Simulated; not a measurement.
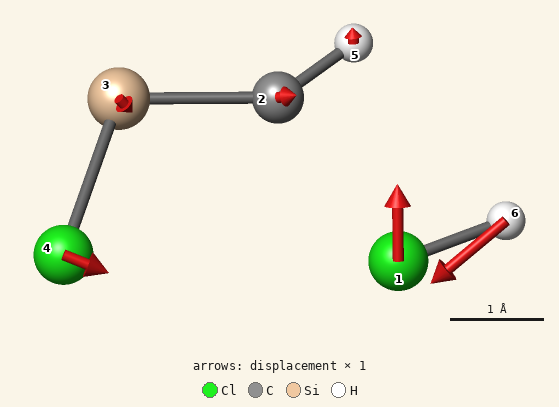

A relaxation of CH$_{2}$Cl$_{2}$Si. The starting structure is drawn; red arrows show the displacements, at their true length. The two geometries are superimposed by the best rigid fit.

The picture is a ball-and-stick view, seen at a tilt.



Method: RKS PBE0-D4/def2-TZVP. (force threshold 0.005 eV/Å; at most 200 steps)

Question: What happened in the run?

Answer: The largest move after the best rigid fit is that of H6, 1.07 Å. Largest moves by element: H 1.07 Å, Cl 0.84 Å, Si 0.24 Å, C 0.24 Å. Among the contacts that change: Cl1–C2 2.401 → 1.750 Å, Cl1–Si3 3.578 → 3.143 Å, C2–Si3 1.724 → 1.783 Å, C2–H5 1.103 → 1.084 Å. New bonds form, among them: Cl1–C2 (2.40 → 1.75 Å). Bond angles that change, for instance: Si3–C2–H5 141.4° → 126.7°, C2–Si3–Cl4 109.9° → 100.2°. The energy falls by 9.88 kcal/mol in 18 accepted moves (21 points after the start). The largest force component goes from 0.62 to 0.0032 eV/Å. The line search rejected the trial steps at points 9, 14, 18 of the run, counted from 0. Cost: 75 s on 2 threads of Intel Xeon Platinum 8259CL @ 2.50GHz (shared host).

Limits of the set-up: the start holds two separate molecules, 2.4 Å apart at their closest, whose relative position is a soft coordinate.
